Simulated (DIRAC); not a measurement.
# SiBr+ at KT1/dyall-ae2z (DC, uncontracted yes)

Aim: the energy change on altering one bond length of SiBr+ at KT1/dyall-ae2z (DC, uncontracted yes), from 2 runs. 

Program for the calculation: DIRAC 26.1 (patched).

19 further runs of the same task are left out: 3 that didn't finish, 16 set aside as unsound or not needed.

## Step 1: The molecule

SiBr+: 2 atoms, total charge +1, spin state singlet. The shape was relaxed beforehand at PBE0/X2C-1eSO.

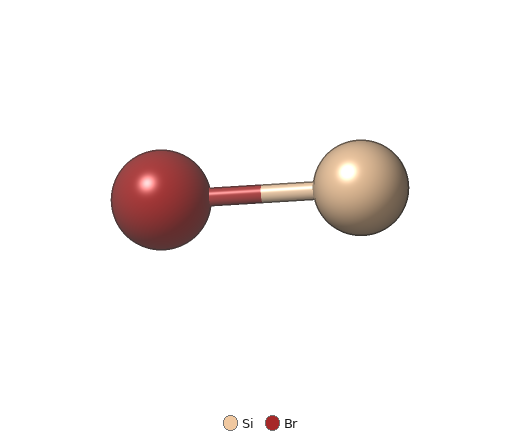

Viewed from a chosen angle; silicon light orange, bromine red.

## Step 2: The energy at KT1/dyall-ae2z (DC, uncontracted yes)

Contents of BrSi.xyz:

```xyz
2
BrSi
Si      0.00000000      0.00000000      0.00000000
Br      0.00000000      0.00000000      2.12898927
```

Contents of dft.inp:

```
**DIRAC
.WAVE FUNCTION
.PROPERTIES
**HAMILTONIAN
.LVCORR
.DFT
KT1
**INTEGRALS
*READIN
.UNCONTRACT
**WAVE FUNCTION
.SCF
**PROPERTIES
.DIPOLE
**MOLECULE
*BASIS
.DEFAULT
dyall.ae2z
*CHARGE
.CHARGE
 1
*END OF INPUT
```

On the command line:

```
$ pam --inp=dft.inp --mol=BrSi.xyz --noarch --mw=163 --aw=368
```

The log of the run:

```text
[...]
   for large components
[...]
 Ordinary (field-free non-relativistic) Hamiltonian integrals not calculated.
[...]
Full group is:  C(oo,v)
Represented as: C2v
[...]
 * Kohn-Sham calculation using the xc functional: KT1
[...]
   Total charge of atoms =  49
[...]
 * Number of fermion irreps: 1
[...]
It.    1    -1571.039783047      0.00D+00  0.00D+00  0.00D+00               0.17983700s   Atom. scrpot
[...]
It.   13    -2903.687048892     -2.32D-11 -1.16D-06  9.08D-08   DIIS   9    3.21600000s   LL SL
[...]
* Convergence after   13 iterations.
[...]
                                   TOTAL ENERGY
                                   ------------
   Charge of molecule : 1
   Electronic energy                        :    -3025.4805776817107
   Other contributions to the total energy
   Nuclear repulsion energy                 :      121.7933959651004
   SS Coulombic correction                  :        0.0001328243978
[...]
   Total energy                             :    -2903.6870488922123
[...]
  * Closed shell, f = 1.0000
   -490.4793508595  ( 2)       -66.3359679795  ( 2)       -64.0611790972  ( 2)       -57.6317460649  ( 2)       -55.8842863463  ( 2)
     -9.0508039778  ( 2)        -6.8194241880  ( 2)        -6.5697385606  ( 2)        -5.4812639778  ( 2)        -3.8375874211  ( 2)
     -3.8120075214  ( 2)        -2.7291783147  ( 2)        -2.6895351450  ( 2)        -1.0113640233  ( 2)        -0.7020682958  ( 2)
     -0.5511313464  ( 2)        -0.5331957243  ( 2)
[...]
  * Closed shell, f = 1.0000
    -55.8838239633  ( 2)        -6.5676510393  ( 2)        -3.8151789155  ( 2)        -2.7266492475  ( 2)        -2.6882053832  ( 2)
     -0.5393932857  ( 2)
  * Virtual eigenvalues, f = 0.0000
     -0.3786108063  ( 2)        -0.0165765940  ( 2)         0.0161626011  ( 2)         0.0553576902  ( 2)         0.2918190408  ( 2)
[...]
  * Closed shell, f = 1.0000
     -2.6861814910  ( 2)
  * Virtual eigenvalues, f = 0.0000
      0.0162926099  ( 2)         0.2962885607  ( 2)         1.7977376273  ( 2)         3.3582618971  ( 2)         3.6452037393  ( 2)
      3.6483732960  ( 2)        11.1831237238  ( 2)        13.9889337264  ( 2)        15.7766793028  ( 2)        15.7912907515  ( 2)
[...]
* HOMO - LUMO gap:
    E(LUMO) :    -0.38153147 au (symmetry E1 )
  - E(HOMO) :    -0.53319572 au (symmetry E1 )
  ------------------------------------------
    gap     :     0.15166425 au
[...]
* Dipole moment:
          Electronic               Nuclear                  Total
          contribution             contribution             contribution
----------------------------------------------------------------------------
x         0.00000000 Debye         0.00000000 Debye         0.00000000 Debye
y         0.00000000 Debye         0.00000000 Debye         0.00000000 Debye
z         7.30762967 Debye       -12.02147503 Debye        -4.71384537 Debye
----------------------------------------------------------------------------
[...]
```

Wall time 41 s (1 thread of Arm Neoverse V1, shared host).

## Step 3: The distorted shape

Contents of mol.xyz:

```xyz
2
BrSi
Si       -0.062726        0.040501       -0.108047
Br        0.028203       -0.046113        2.056481
```

Edit dft.inp of step 2 so:

```diff
@@ -1,2 +1,4 @@
 **DIRAC
+.TITLE
+ BrSi
 .WAVE FUNCTION
@@ -21,2 +23,4 @@
  1
-*END OF INPUT
+*SYMMETRY
+.NOSYM
+*END OF
```

On the command line:

```
$ pam --inp=dft.inp --mol=mol.xyz --noarch --mw=163 --aw=368
```

The log of the run:

```text
[...]
   for large components
[...]
 Ordinary (field-free non-relativistic) Hamiltonian integrals not calculated.
[...]
 * Kohn-Sham calculation using the xc functional: KT1
[...]
   Total charge of atoms =  49
[...]
 * Number of fermion irreps: 1
[...]
It.    1    -1572.937138851      0.00D+00  0.00D+00  0.00D+00               0.58794597s   Atom. scrpot
[...]
It.   14    -2903.686698270     -8.19D-12  3.23D-07  5.44D-08   DIIS   9    9.21100000s   LL SL
[...]
* Convergence after   14 iterations.
[...]
                                   TOTAL ENERGY
                                   ------------
   Charge of molecule : 1
   Electronic energy                        :    -3023.2794337139617
   Other contributions to the total energy
   Nuclear repulsion energy                 :      119.5926050195390
   SS Coulombic correction                  :        0.0001304242781
[...]
   Total energy                             :    -2903.6866982701445
[...]
  * Closed shell, f = 1.0000
   -490.4760902432  ( 2)       -66.3401379187  ( 2)       -64.0576758514  ( 2)       -57.6282732723  ( 2)       -55.8808500561  ( 2)
    -55.8803050878  ( 2)        -9.0470699327  ( 2)        -6.8156847694  ( 2)        -6.5660706657  ( 2)        -6.5638214856  ( 2)
     -5.4846838099  ( 2)        -3.8410587999  ( 2)        -3.8186709639  ( 2)        -3.8154287107  ( 2)        -2.7254420391  ( 2)
     -2.7227970333  ( 2)        -2.6857906819  ( 2)        -2.6844371133  ( 2)        -2.6822915190  ( 2)        -1.0040584025  ( 2)
[...]
* HOMO - LUMO gap:
    E(LUMO) :    -0.38405605 au (symmetry E1 )
  - E(HOMO) :    -0.53287887 au (symmetry E1 )
  ------------------------------------------
    gap     :     0.14882282 au
[...]
* Dipole moment:
          Electronic               Nuclear                  Total
          contribution             contribution             contribution
----------------------------------------------------------------------------
x        -0.71090264 Debye         0.52326592 Debye        -0.18763672 Debye
y         5.11495056 Debye        -5.02867194 Debye         0.08627862 Debye
z      -336.26747695 Debye       338.45386703 Debye         2.18639009 Debye
----------------------------------------------------------------------------
[...]
```

It took 2.3 min on 1 thread of Arm Neoverse V1, shared host; peak memory 0.11 GiB.

## Step 4: Outcome

At KT1/dyall-ae2z (DC, uncontracted yes):

| quantity | value |
| --- | --- |
| first shape: total energy | -2903.68705 Eh |
| first shape: HOMO energy | -14.51 eV |
| first shape: LUMO energy | -10.38 eV |
| first shape: HOMO–LUMO gap | 4.13 eV |
| distorted shape: total energy | -2903.68670 Eh |
| distorted shape: HOMO energy | -14.50 eV |
| distorted shape: LUMO energy | -10.45 eV |
| distorted shape: HOMO–LUMO gap | 4.05 eV |
| energy change with the Si1–Br2 bond stretched from 2.129 to 2.168 Å | 0.010 eV |

What this shows: With the Si1–Br2 bond stretched from 2.129 to 2.168 Å the energy rises by 0.01 eV (0.2 kcal/mol). The first shape isn't relaxed at this level, so the change isn't measured from a minimum.
